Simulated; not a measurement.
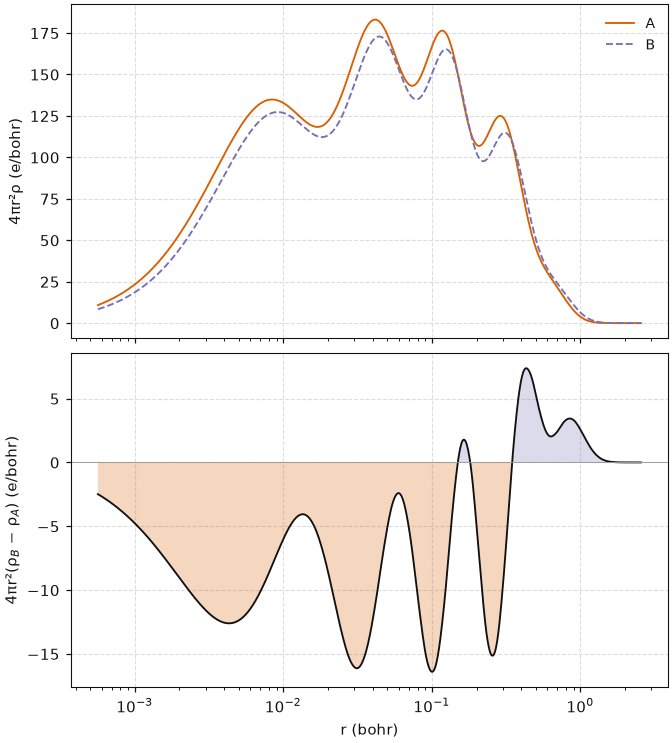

Two nuclei with the same 68 electrons, [Xe] 4f14, were computed: Ac²¹⁺; Np²⁵⁺. Computed with the in-house radial solver: scalar-relativistic Kohn-Sham, r2SCAN, spin-polarised, spherical densities, finite nucleus.

The plot shows both radial densities and the radial density of run B less that of run A; on the logarithmic r axis, areas aren't charges.

**Which run is A and which is B? Where does the charge move?**

A is Np²⁵⁺; B is Ac²¹⁺. B holds 2.9 electrons more than A where the difference is positive (most at r = 0.43 bohr) and 2.9 electrons fewer where it is negative (most at r = 0.10 bohr), with no net change. The larger nuclear charge draws every shell in.

Of two timed runs behind this, the shorter took 0.32 s of wall time and the longer 0.33 s, on one thread (processor not recorded).
